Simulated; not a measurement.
# A free layer of Ta2S2N, part 2 of 4

This session takes Ta2S2N and sets out to relax the free sheet, then compute the sheet's bands, levels and charges.

DFT PBE+D3(BJ), scalar-relativistic, plane waves, PAW. Earlier steps stand in the parts before.

**3. Rough relaxation on the coarse mesh**

File input.yaml:

```yaml
crystal:
  lattice:
    - [3.1808, 0.0, 0.0]
    - [-1.5904, 2.7546536044, 0.0]
    - [0.0, 0.0, 34.0]
  atoms:
    - { symbol: Ta, position: [0.3333333333, 0.6666666667, 0.5377239998] }
    - { symbol: Ta, position: [0.6666666667, 0.3333333333, 0.4622760002] }
    - { symbol: "N", position: [0.0, 0.0, 0.5] }
    - { symbol: S, position: [0.0, 0.0, 0.5924369958] }
    - { symbol: S, position: [0.0, 0.0, 0.4075630042] }
  periodic: [true, true, false]
basis:
  ecutwfc: 420
kpoints:
  mp_grid: { grid: [9, 9, 1] }
hamiltonian:
  xc: pbe
  dispersion: d3bj
scf:
  occupations: { method: gaussian, width: 0.1 }
output:
  forces: true
  stress: true
  eigenvalues: true
relax:
  adjacent_minimum: "off"
  f_tol: 0.05
  max_steps: 80
  cell: { stress_2d_tol: 0.02 }
```

Standard output:

```text
Warning: crystal.periodic: the lattice vector that does not repeat stood 0.000° off the slab's normal, 34.000 Å along it as the deck builds it. The run solves the slab on a vector along the normal, 36.371 Å long, with every atom where it was (on the deck's vector they left 27.71 Å outside them, and the widest stretch free of ions among them is 1.86 Å). A fractional position that the run reports is one of the run's cell, which starts as this one, and not of the deck's: it goes into a deck with that cell's vectors. The slab on that cell runs as it stands in a deck that lists each atom with its symbol and moment, types crystal.periodic and leaves out crystal.checkpoint, crystal.saddle_side, crystal.structure_sha256, crystal.space_group, crystal.setting, crystal.reduce_to_primitive, crystal.supercell, crystal.defects and each atom's wyckoff. Where those keys changed the vectors of the plane, lay the indices of each lattice_plane and lattice_line anew on these rows. Along the normal they count this vector already. An outside_sphere can name other atoms there (type this run's as sites). In the order of the run's atom list the slab is: crystal.lattice: [[3.1808, 0.0, 0.0], [-1.5904, 2.7546536044, 0.0], [0.0, -0.0, 36.371431428799994]]; position: [0.3333333333, 0.6666666667000001, 0.5026641865605344]; position: [0.6666666667000001, 0.33333333330000003, 0.43213542578240416]; position: [0.0, 0.0, 0.46739980617146926]; position: [0.0, 0.0, 0.5538098740114551]; position: [0.0, 0.0, 0.3809897383314834];
Warning: RAYON_NUM_THREADS=1 ignored (pool sized by the plan → 1); use --threads N
crystal.periodic: the lattice vector that does not repeat stood 0.000° off the slab's normal, 34.000 Å along it as the deck builds it. The run solves the slab on a vector along the normal, 36.371 Å long, with every atom where it was (on the deck's vector they left 27.71 Å outside them, and the widest stretch free of ions among them is 1.86 Å). A fractional position that the run reports is one of the run's cell, which starts as this one, and not of the deck's: it goes into a deck with that cell's vectors. The slab on that cell runs as it stands in a deck that lists each atom with its symbol and moment, types crystal.periodic and leaves out crystal.checkpoint, crystal.saddle_side, crystal.structure_sha256, crystal.space_group, crystal.setting, crystal.reduce_to_primitive, crystal.supercell, crystal.defects and each atom's wyckoff. Where those keys changed the vectors of the plane, lay the indices of each lattice_plane and lattice_line anew on these rows. Along the normal they count this vector already. An outside_sphere can name other atoms there (type this run's as sites). In the order of the run's atom list the slab is: crystal.lattice: [[3.1808, 0.0, 0.0], [-1.5904, 2.7546536044, 0.0], [0.0, -0.0, 36.371431428799994]]; position: [0.3333333333, 0.6666666667000001, 0.5026641865605344]; position: [0.6666666667000001, 0.33333333330000003, 0.43213542578240416]; position: [0.0, 0.0, 0.46739980617146926]; position: [0.0, 0.0, 0.5538098740114551]; position: [0.0, 0.0, 0.3809897383314834];
Engine: dft, aarch64-unknown-linux-gnu
Pseudopotentials: kind: paw
Pseudopotential: Ta, paw, valence charge 13, recommended cutoff 420 eV (normal), Ta.paw
Pseudopotential: N, paw, valence charge 5, recommended cutoff 420 eV (normal), N.paw
Pseudopotential: S, paw, valence charge 6, recommended cutoff 420 eV (normal), S.paw
Functional definition: PBE
  parameter kappa = 0.804
  parameter beta = 0.06672455060314922
  exchange = pbe_x(kappa = kappa, mu = beta*pi^2/3)
  correlation = pbe_c(beta = beta)
Crystal: 5 atoms, lattice volume = 318.687 Å³
Basis set: ecut = 420 eV, 6265 PW (Γ), exchange–correlation on 48×48×500 points (8 copies of the dense FFT grid, shifted against one another)
Bands: 27, of which v1, the nominal top of the filled ones, is band 22 counted from 1 (21 counted from 0)
Symmetry: 12 space group operations
Space group: P-3m1 (ITA 164), of the structure as read, at distance tolerance 6.8e-5 Å
k-points: 12 of 81
Non-local potential: Ta, projectors of the file, l = 0: 3, l = 1: 2, l = 2: 2, l = 3: 1
Non-local potential: N, projectors of the file, l = 0: 2, l = 1: 2, l = 2: 1
Non-local potential: S, projectors of the file, l = 0: 2, l = 1: 2, l = 2: 2
PAW form: soft (Blöchl's): semilocal exchange-correlation on the pseudo side does not see the compensation charge
PAW one-centre angular grid: Ta, 590 points (default); XC on 64 Gauss nodes
PAW one-centre angular grid: N, 110 points (default); XC on 64 Gauss nodes
PAW one-centre angular grid: S, 110 points (default); XC on 64 Gauss nodes
Initial density: superposition of atomic densities (neutral atoms: chi_scale 0, normalization atom), corrected by the library's trained network
Initial wavefunctions: pseudopotential atomic-orbital guess
Functional: x = pbe(κ = 0.804, μ = 0.2195149727645171), c = pbe(β = 0.06672455060314922)
SCF iter   1: F=—  HF=-22058.798127 eV  |F-HF|=—  |Δ(HF+E_count)|=         —  Δρ=3.76e-3  dr2=1.47e-1  ethr=1.77e-3  ⟨swp⟩=12.2  Hψ=2434  notcnv=0
preconditioner: auto → LDOS  [metal: Δε(μ)=0.096 eV  Ē_g=8.385 eV  σ=0.100 eV  W_gap=0.50  n_scr=22 (ndim 8)  ℏωp=10.8 eV  f_vac=0.725  D(μ)=3.11/eV (n_scr^D=14)  β→1.0]
SCF iter   2: F=—  HF=-22058.786846 eV  |F-HF|=—  |Δ(HF+E_count)|=   1.13e-2  Δρ=1.77e-3  dr2=1.39e-2  ethr=3.41e-4  ⟨swp⟩=3.8  Hψ=863  notcnv=0  defer=13
SCF iter   3: F=—  HF=-22058.784848 eV  |F-HF|=—  |Δ(HF+E_count)|=   2.00e-3  Δρ=7.07e-4  dr2=3.15e-3  ethr=3.24e-5  ⟨swp⟩=3.4  Hψ=768  notcnv=0  defer=13
SCF iter   4: F=—  HF=-22058.784253 eV  |F-HF|=—  |Δ(HF+E_count)|=   5.96e-4  Δρ=2.15e-4  dr2=2.58e-4  ethr=7.32e-6  ⟨swp⟩=3.8  Hψ=744  notcnv=0  defer=13
SCF iter   5: F=—  HF=-22058.784343 eV  |F-HF|=—  |Δ(HF+E_count)|=   9.01e-5  Δρ=7.43e-5  dr2=2.07e-5  ethr=6.00e-7  ⟨swp⟩=3.2  Hψ=664  notcnv=0  defer=13
SCF iter   6: F=—  HF=-22058.784142 eV  |F-HF|=—  |Δ(HF+E_count)|=   2.01e-4  Δρ=2.66e-5  dr2=2.16e-6  ethr=4.82e-8  ⟨swp⟩=4.2  Hψ=774  notcnv=0  defer=13
SCF iter   7: F=—  HF=-22058.784148 eV  |F-HF|=—  |Δ(HF+E_count)|=   6.71e-6  Δρ=7.75e-6  dr2=1.49e-7  ethr=5.03e-9  ⟨swp⟩=3.5  Hψ=691  notcnv=0  defer=13
iter 8 did not close the SCF: its close was put off until two iterations running show no level that it waits for move by more than its bar (scf_convergence_deferred on its scf_iter line)
SCF iter   8: F=-22058.784149 eV  HF=-22058.784149 eV  |F-HF|=8.30e-8  |Δ(HF+E_count)|=   8.32e-7  Δρ=2.04e-6  dr2=1.98e-8  ethr=2.33e-10  ⟨swp⟩=18.1  Hψ=2228  notcnv=0
iter 9 did not close the SCF: its close was put off until two iterations running show no level that it waits for move by more than its bar (scf_convergence_deferred on its scf_iter line)
SCF iter   9: F=-22058.784149 eV  HF=-22058.784149 eV  |F-HF|=1.52e-8  |Δ(HF+E_count)|=   7.94e-8  Δρ=5.30e-7  dr2=9.94e-10  ethr=4.62e-11  ⟨swp⟩=3.7  Hψ=1333  notcnv=0
SCF iter  10: F=-22058.784149 eV  HF=-22058.784149 eV  |F-HF|=1.19e-9  |Δ(HF+E_count)|=   1.44e-8  Δρ=1.10e-7  dr2=5.26e-11  ethr=2.31e-12  ⟨swp⟩=3.2  Hψ=1077  notcnv=0
SCF 1 converged in 10 iterations: F = -22058.784149 eV  dr2 = 5.26e-11
relax step   1: F+E_penalty+E_count = -22058.78414920 eV  Δ(F+E_penalty+E_count) = +0.000e0 eV  max|allowed force component| = 3.051e0 eV/Å  Δτ_max = 0.0000 Å  P = -9.548 N/m  Ω = 318.687 Å³  fix = [c, alpha, beta]  reactions: c +0.000 N/m  (10 SCF iters, dr2 threshold 1.00e-7 eV, accepted)
Crystal: 5 atoms, lattice volume = 312.342 Å³
Basis set: ecut = 420 eV, 6049 PW (Γ), exchange–correlation on 48×48×500 points (8 copies of the dense FFT grid, shifted against one another)
Initial density: handed on by an earlier stage of this run
Initial wavefunctions: those handed on with the density
iter 1 solved again at ethr=7.20e-4 eV; its pass at ethr=3.10e-3 eV (dr2=3.10e-1 eV) is discarded
SCF iter   1: F=—  HF=-22059.519530 eV  |F-HF|=—  |Δ(HF+E_count)|=         —  Δρ=6.61e-3  dr2=3.13e-1  ethr=7.20e-4  ⟨swp⟩=2.7  Hψ=3238  notcnv=0
preconditioner: auto → LDOS  [metal: Δε(μ)=0.023 eV  Ē_g=8.917 eV  σ=0.100 eV  W_gap=0.13  n_scr=22 (ndim 8)  ℏωp=10.9 eV  f_vac=0.739  D(μ)=5.86/eV (n_scr^D=20)  β→1.0]
SCF iter   2: F=—  HF=-22059.468100 eV  |F-HF|=—  |Δ(HF+E_count)|=   5.14e-2  Δρ=3.17e-3  dr2=3.61e-2  ethr=7.20e-4  ⟨swp⟩=3.9  Hψ=656  notcnv=0
SCF iter   3: F=—  HF=-22059.462563 eV  |F-HF|=—  |Δ(HF+E_count)|=   5.54e-3  Δρ=1.03e-3  dr2=9.03e-3  ethr=8.39e-5  ⟨swp⟩=3.5  Hψ=749  notcnv=0  defer=1
SCF iter   4: F=—  HF=-22059.461636 eV  |F-HF|=—  |Δ(HF+E_count)|=   9.26e-4  Δρ=3.83e-4  dr2=2.16e-3  ethr=2.10e-5  ⟨swp⟩=3.0  Hψ=558  notcnv=0  defer=1
SCF iter   5: F=—  HF=-22059.461444 eV  |F-HF|=—  |Δ(HF+E_count)|=   1.93e-4  Δρ=1.12e-4  dr2=1.17e-4  ethr=5.01e-6  ⟨swp⟩=3.5  Hψ=552  notcnv=0  defer=1
SCF iter   6: F=—  HF=-22059.461251 eV  |F-HF|=—  |Δ(HF+E_count)|=   1.93e-4  Δρ=3.19e-5  dr2=6.34e-6  ethr=2.72e-7  ⟨swp⟩=3.2  Hψ=676  notcnv=0  defer=1
SCF iter   7: F=-22059.461255 eV  HF=-22059.461254 eV  |F-HF|=1.14e-6  |Δ(HF+E_count)|=   2.63e-6  Δρ=1.19e-5  dr2=3.27e-7  ethr=1.16e-9  ⟨swp⟩=18.1  Hψ=2789  notcnv=0
SCF 2 converged in 7 iterations: F = -22059.461255 eV  dr2 = 3.27e-7
relax step   2: F+E_penalty+E_count = -22059.46125477 eV  Δ(F+E_penalty+E_count) = -6.771e-1 eV  max|allowed force component| = 1.894e0 eV/Å  Δτ_max = 0.1948 Å  P = -0.896 N/m  Ω = 312.342 Å³  energy of the carried Pulay correction = +1.466e-3 eV  fix = [c, alpha, beta]  reactions: c -0.000 N/m  (7 SCF iters, dr2 threshold 5.00e-7 eV, accepted)
Crystal: 5 atoms, lattice volume = 309.841 Å³
Basis set: ecut = 420 eV, 5989 PW (Γ), exchange–correlation on 48×48×500 points (8 copies of the dense FFT grid, shifted against one another)
iter 1 solved again at ethr=6.27e-5 eV; its pass at ethr=3.10e-3 eV (dr2=2.70e-2 eV) is discarded
SCF iter   1: F=—  HF=-22059.594206 eV  |F-HF|=—  |Δ(HF+E_count)|=         —  Δρ=3.40e-3  dr2=3.05e-2  ethr=6.27e-5  ⟨swp⟩=3.6  Hψ=3062  notcnv=0
preconditioner: auto → LDOS  [metal: Δε(μ)=0.091 eV  Ē_g=8.965 eV  σ=0.100 eV  W_gap=0.43  n_scr=22 (ndim 8)  ℏωp=11.0 eV  f_vac=0.736  D(μ)=3.06/eV (n_scr^D=14)  β→1.0]
SCF iter   2: F=—  HF=-22059.591592 eV  |F-HF|=—  |Δ(HF+E_count)|=   2.61e-3  Δρ=1.21e-3  dr2=4.82e-3  ethr=6.27e-5  ⟨swp⟩=3.2  Hψ=637  notcnv=0
SCF iter   3: F=—  HF=-22059.590434 eV  |F-HF|=—  |Δ(HF+E_count)|=   1.16e-3  Δρ=3.26e-4  dr2=5.85e-4  ethr=1.12e-5  ⟨swp⟩=3.4  Hψ=659  notcnv=0
SCF iter   4: F=—  HF=-22059.590361 eV  |F-HF|=—  |Δ(HF+E_count)|=   7.36e-5  Δρ=1.08e-4  dr2=6.69e-5  ethr=1.36e-6  ⟨swp⟩=3.8  Hψ=761  notcnv=0
SCF iter   5: F=—  HF=-22059.590161 eV  |F-HF|=—  |Δ(HF+E_count)|=   2.00e-4  Δρ=2.97e-5  dr2=2.58e-6  ethr=1.56e-7  ⟨swp⟩=3.2  Hψ=559  notcnv=0
SCF iter   6: F=-22059.590166 eV  HF=-22059.590165 eV  |F-HF|=7.93e-7  |Δ(HF+E_count)|=   4.80e-6  Δρ=8.74e-6  dr2=1.60e-7  ethr=1.16e-9  ⟨swp⟩=16.8  Hψ=2509  notcnv=0
SCF 3 converged in 6 iterations: F = -22059.590166 eV  dr2 = 1.60e-7
relax step   3: F+E_penalty+E_count = -22059.59016621 eV  Δ(F+E_penalty+E_count) = -1.289e-1 eV  max|allowed force component| = 4.159e-1 eV/Å  Δτ_max = 0.0706 Å  P = -0.718 N/m  Ω = 309.841 Å³  energy of the carried Pulay correction = +2.052e-3 eV  fix = [c, alpha, beta]  reactions: c -0.000 N/m  (6 SCF iters, dr2 threshold 5.00e-7 eV, accepted)
[... 11 lines left out ...]
relax step   4: F+E_penalty+E_count = -22059.59276269 eV  Δ(F+E_penalty+E_count) = -2.596e-3 eV  max|allowed force component| = 1.033e-1 eV/Å  Δτ_max = 0.0302 Å  P = +0.867 N/m  Ω = 306.025 Å³  energy of the carried Pulay correction = +2.955e-3 eV  fix = [c, alpha, beta]  reactions: c +0.000 N/m  (6 SCF iters, dr2 threshold 5.00e-7 eV, accepted)
[... 9 lines left out ...]
relax step   5: F+E_penalty+E_count = -22059.59700214 eV  Δ(F+E_penalty+E_count) = -4.239e-3 eV  max|allowed force component| = 2.932e-2 eV/Å  Δτ_max = 0.0212 Å  P = -0.105 N/m  Ω = 308.512 Å³  energy of the carried Pulay correction = +2.365e-3 eV  fix = [c, alpha, beta]  reactions: c -0.000 N/m  (5 SCF iters, dr2 threshold 5.00e-7 eV, accepted)
[... 9 lines left out ...]
relax step   6: F+E_penalty+E_count = -22059.59708327 eV  Δ(F+E_penalty+E_count) = -8.113e-5 eV  max|allowed force component| = 1.046e-3 eV/Å  Δτ_max = 0.0007 Å  P = -0.015 N/m  Ω = 308.349 Å³  energy of the carried Pulay correction = +2.404e-3 eV  fix = [c, alpha, beta]  reactions: c -0.000 N/m  (5 SCF iters, dr2 threshold 1.04e-8 eV, accepted)
[... 13 lines left out ...]
relax step   7: F+E_penalty+E_count = -22059.59502216 eV  Δ(F+E_penalty+E_count) = +2.061e-3 eV  max|allowed force component| = 9.511e-4 eV/Å  Δτ_max = 0.0000 Å  P = -0.058 N/m  Ω = 308.349 Å³  fix = [c, alpha, beta]  reactions: c -0.000 N/m  stress off target by 5.82e-2 N/m on what of the cell is left free  SCF on the basis re-selected at this cell (its energy is not comparable with the rows above)  (9 SCF iters)
[... 10 lines left out ...]
relax step   8: F+E_penalty+E_count = -22059.59504908 eV  Δ(F+E_penalty+E_count) = -2.692e-5 eV  max|allowed force component| = 6.388e-4 eV/Å  Δτ_max = 0.0002 Å  P = -0.002 N/m  Ω = 308.258 Å³  energy of the carried Pulay correction = +2.242e-5 eV  fix = [c, alpha, beta]  reactions: c -0.000 N/m  (5 SCF iters, dr2 threshold 3.19e-9 eV, accepted)
iter 1 solved again at ethr=2.40e-7 eV; its pass at ethr=3.10e-3 eV (dr2=1.03e-4 eV) is discarded
SCF iter   1: F=—  HF=-22059.595253 eV  |F-HF|=—  |Δ(HF+E_count)|=         —  Δρ=8.33e-7  dr2=1.12e-9  ethr=2.40e-7  ⟨swp⟩=7.2  Hψ=4348  notcnv=0
eigensolver tolerance schedule: the retry pair's looser diagonalisation over-reported the residual by 92360.16 of it (diagonalisation noise at an unbounded share of the residual, at the tolerance the schedule requests for it); recorded, not acted on — ethr = c·dr2/N_el stays at c = 1.0e-1
SCF iter   2: F=—  HF=-22059.595035 eV  |F-HF|=—  |Δ(HF+E_count)|=   2.18e-4  Δρ=9.26e-7  dr2=1.68e-9  ethr=2.60e-12  ⟨swp⟩=8.1  Hψ=1795  notcnv=0
SCF iter   3: F=—  HF=-22059.595035 eV  |F-HF|=—  |Δ(HF+E_count)|=   3.00e-9  Δρ=4.20e-7  dr2=3.35e-10  ethr=2.60e-12  ⟨swp⟩=3.3  Hψ=709  notcnv=0
SCF iter   4: F=—  HF=-22059.595035 eV  |F-HF|=—  |Δ(HF+E_count)|=  1.42e-10  Δρ=2.89e-7  dr2=1.88e-10  ethr=1.00e-12  ⟨swp⟩=1.2  Hψ=354  notcnv=0
SCF iter   5: F=—  HF=-22059.595035 eV  |F-HF|=—  |Δ(HF+E_count)|=  1.46e-11  Δρ=1.60e-7  dr2=5.71e-11  ethr=1.00e-12  ⟨swp⟩=1.2  Hψ=368  notcnv=0
SCF iter   6: F=—  HF=-22059.595035 eV  |F-HF|=—  |Δ(HF+E_count)|=  4.37e-11  Δρ=4.61e-8  dr2=8.24e-12  ethr=1.00e-12  ⟨swp⟩=2.7  Hψ=560  notcnv=0
SCF iter   7: F=-22059.595035 eV  HF=-22059.595035 eV  |F-HF|=1.82e-11  |Δ(HF+E_count)|=  2.55e-11  Δρ=3.05e-8  dr2=2.74e-12  ethr=1.00e-12  ⟨swp⟩=12.8  Hψ=2649  notcnv=0
SCF 9 converged in 7 iterations: F = -22059.595035 eV  dr2 = 2.74e-12
relax step   9: F+E_penalty+E_count = -22059.59503513 eV  Δ(F+E_penalty+E_count) = +1.395e-5 eV  max|allowed force component| = 6.402e-4 eV/Å  Δτ_max = 0.0000 Å  P = -0.002 N/m  Ω = 308.258 Å³  fix = [c, alpha, beta]  reactions: c -0.000 N/m  stress off target by 2.03e-3 N/m on what of the cell is left free  SCF on the basis re-selected at this cell (its energy is not comparable with the rows above)  (7 SCF iters)
basis re-selected at this cell: Δ(F+E_penalty+E_count) = +1.395e-5 eV, ΔP = -0.000 N/m vs the last step (what re-selecting the basis moved, of the pressure what is left beyond the Pulay correction that the steps carried, after the strain that the cell walked since its last selection, with what the two solves' SCF thresholds leave and, on support functions, any second-order correction that the steps lacked; it is no measure of the basis error at this ecutwfc). This SCF's stress stands 2.03e-3 N/m from its target on what of the cell is left free (relax.cell.stress_2d_tol is 2.00e-2 N/m) and its largest allowed force component is 6.40e-4 eV/Å (relax.f_tol is 5.00e-2 eV/Å): within both
SCF converged after 7 iterations
Free energy (F): -22059.595035 eV
Harris-Foulkes:  -22059.595035 eV  (|F-HF|=1.82e-11)
Internal energy: -22059.578009 eV  (E = F + TS)
E sigma→0 (E₀):  -22059.586522 eV
Entropy (-TS):   -0.017026 eV (-3.405 meV/atom)
Fermi energy:    -5.500354 eV
--- Per-component energies (eV) ---
  E_band       = -1095.873051
  E_kinetic    = 1081.890125
  E_local      = -136955.295294  (includes V_loc(G=0)·N_el)
  E_nonlocal   = 131.696721
  E_hartree    = 67782.510830
  E_xc         = -694.062260
  E_vxc        = -663.215680  (∫ρ·V_xc dr)
  E_paw        = -18121.665371  (= ΣΔE_a)
  E_vpaw       = -255.971110  (= ΣTr[D̂ρ^β])
  E_aug_tail   = 0.000337  (compensation charges beyond the density's cutoff)
  E_ewald      = 64717.150271
  E_disp       = -1.803368  (pairwise vdW)
  E_smearing   = -0.017026  (= −TS)
  E_closure    = 0.000000  (closes the sum)
  Σ components = -22059.595035   (vs F -22059.595035, Δ=0.00e0)
--- Forces (eV/Å), atoms counted from 1 ---
  atom   1  Ta     0.00000000     0.00000000     0.00064017
  atom   2  Ta    -0.00000000    -0.00000000    -0.00064017
  atom   3  N     -0.00000000     0.00000000     0.00000000
  atom   4  S     -0.00000000     0.00000000    -0.00043694
  atom   5  S      0.00000000    -0.00000000     0.00043694
  max |Σ_I F_I| component: 1.39e-17 eV/Å
--- 2D stress c σ (N/m, compression-positive) ---
       -0.002030       0.000000      -0.000000
       -0.000000      -0.002030       0.000000
       -0.000000       0.000000      -0.000000
  P = ½ c Tr σ = -0.0020 N/m
--- Band table (eV; the first three rows and the last of 12) ---
  k-point 0: bands = ["-73.8864", "-73.8671", "-40.6782", "-40.3359", "-40.2114", "-40.2114", "-40.1828", "-40.1828", "-22.3457", "-19.7180", "-19.1909", "-13.4831", "-10.6293", "-10.6293", "-10.4138", "-8.0780", "-7.6218", "-7.6218", "-6.8513", "-6.8513", "-6.1245", "-4.5849", "-4.5849", "-4.4163", "-3.1444", "-2.8191", "-2.8191"]
  k-point 1: bands = ["-73.8820", "-73.8637", "-40.6588", "-40.3452", "-40.2692", "-40.2471", "-40.2310", "-40.1940", "-22.1947", "-19.5550", "-19.1214", "-13.2254", "-11.1097", "-10.6000", "-10.1969", "-8.4888", "-7.9312", "-7.5562", "-7.4502", "-7.0745", "-5.9767", "-5.5410", "-4.4175", "-3.4364", "-2.9333", "-2.6901", "-2.6644"]
  k-point 2: bands = ["-73.8706", "-73.8552", "-40.6178", "-40.4727", "-40.4017", "-40.3036", "-40.2775", "-40.2250", "-21.8404", "-19.1218", "-18.8881", "-12.6418", "-11.8684", "-10.6211", "-10.0858", "-9.4064", "-8.8816", "-7.8438", "-7.5485", "-7.2594", "-6.8396", "-5.6449", "-3.9961", "-3.3968", "-2.7784", "-2.3223", "-2.2774"]
  k-point 11: bands = ["-73.8389", "-73.8389", "-40.6820", "-40.5982", "-40.5982", "-40.5630", "-40.3416", "-40.3416", "-21.1943", "-17.7780", "-17.7661", "-12.5640", "-12.5640", "-11.3777", "-10.5729", "-10.5729", "-9.5708", "-9.5708", "-8.8599", "-8.2573", "-5.7325", "-5.7325", "-2.8878", "-2.8878", "-1.7034", "-1.5239", "-1.5239"]
--- Relaxed structure (7 steps of the walk, 7 accepted, 2 SCFs on fresh bases) ---
  F+E_penalty+E_count = -22059.59503513 eV   max|allowed force component| = 6.402e-4 eV/Å   (the final SCF, on the basis selected at the relaxed cell)
  cell:  # Å, volume = 308.2576 Å³
    - [3.1283214623347106, 4.7832270096861504e-34, -7.016600570182651e-129]
    - [-1.5641607311673553, 2.7092058575859435, 4.746180875104382e-128]
    - [-8.023258504140798e-128, 5.8034593412520874e-127, 36.371431428799994]
  atoms:
    - { symbol: Ta, position: [0.3333333333333333, 0.6666666666666666, 0.5037131429267153] }
    - { symbol: Ta, position: [0.6666666666666666, 0.3333333333333333, 0.4310864694162232] }
    - { symbol: N, position: [-4.602995913534091e-35, -1.7682796159693152e-34, 0.46739980617146926] }
    - { symbol: S, position: [-3.684512937405812e-35, -3.736109732258066e-35, 0.5490873784846708] }
    - { symbol: S, position: [1.0601824354268227e-35, 2.189957498031191e-34, 0.3857122338582677] }
```

Wall time 89 s (1 thread, shared host); peak memory 0.53 GiB.

Step by step:

| step | energy from step 1 (eV/cell) | largest force component (eV/Å) |
| --- | --- | --- |
| 1 | 0.0000 | 3.0511 |
| 2 | -0.6771 | 1.8944 |
| 3 | -0.8060 | 0.4159 |
| 4 | -0.8086 | 0.1033 |
| 5 | -0.8129 | 0.0293 |
| 6 | -0.8129 | 0.0010 |
| 7 | -0.8109 | 0.0010 |
| 8 | -0.8109 | 0.0006 |
| 9 | -0.8109 | 0.0006 |

Step 1 is the start. Steps 7, 9 each repeat the geometry before them on a plane-wave basis chosen anew, so the energy can jump there without any move.

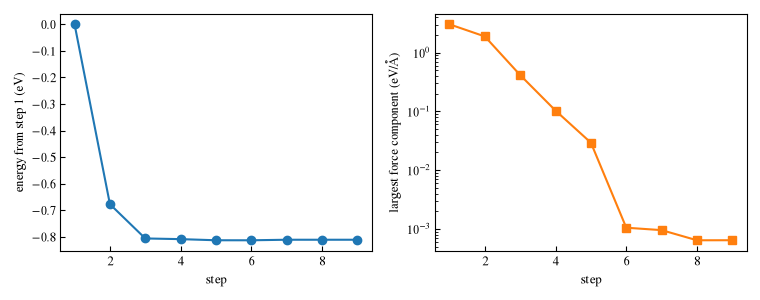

Energy and largest force along the relaxation.

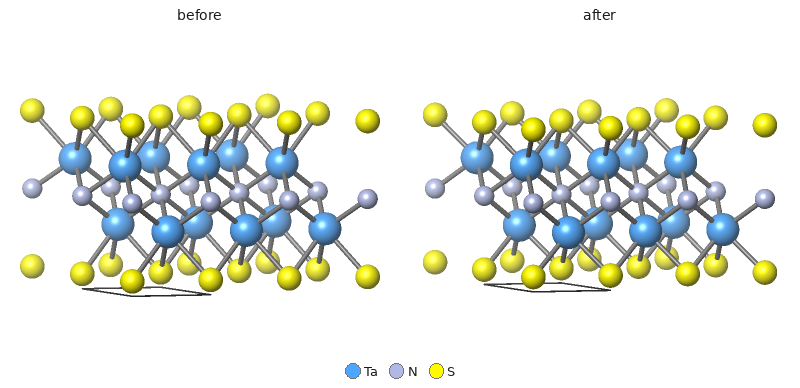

Before and after, at one scale.

|  | before | after | change |
| --- | --- | --- | --- |
| a (Å) | 3.181 | 3.128 | -1.6 % |
| b (Å) | 3.181 | 3.128 | -1.6 % |
| γ (°) | 120.00 | 120.00 | +0.0 % |
| thickness between outer atoms (Å) | 6.286 | 5.942 | -5.5 % |

Read from this run: work function 5.50 eV.

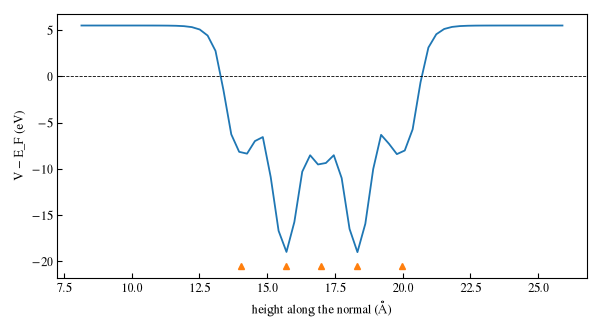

Plane-averaged electrostatic potential energy of an electron across the slab, counted from the Fermi level; triangles mark the atomic planes. The flat parts are the vacuum levels.

[end of part 2 of 4]
